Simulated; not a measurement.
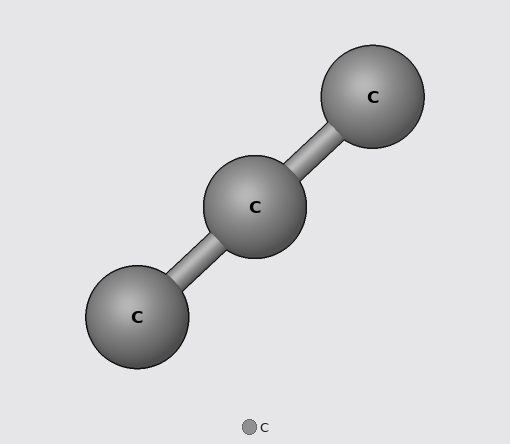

Source: calculation with the program.

Rendered structure (ball-and-stick style). Every bond is drawn as one stick, whatever its order.

Geometry: a fixed input geometry, not necessarily a minimum.

Question: Which formula does it have?

Answer: C₃, 3 atoms: 3 carbon.

Question: Count the bonded pairs by element.

Answer: 2 C–C. Sticks follow a distance rule.
